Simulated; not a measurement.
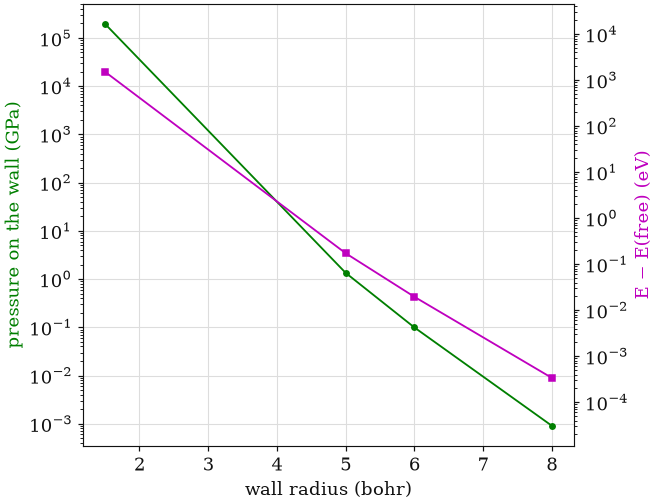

The californium ion Cf²⁺ in the configuration [Rn] 5f10 (high spin). It is put inside a hard spherical wall of varying radius. Method: scalar-relativistic Kohn-Sham, r2SCAN, spin-polarised, spherical densities, finite nucleus; computed with the in-house radial solver. The plot shows the pressure on the wall (left axis) and the energy above the free species (right axis).

Q: Read the pressure and the energy cost of confinement.

A: The pressure grows from 0.00091 GPa at 8 bohr through 0.099 GPa at 6 bohr to 190000 GPa at 1.5 bohr, and the energy above the free species from 0.000338 eV through 0.0196 eV to 1512 eV. The pressure is −dE/dV with V = 4πR³/3.

Run times: 7 timed runs behind this needed 0.34 to 0.47 s of wall time each (median 0.44 s), on one thread (processor not recorded).
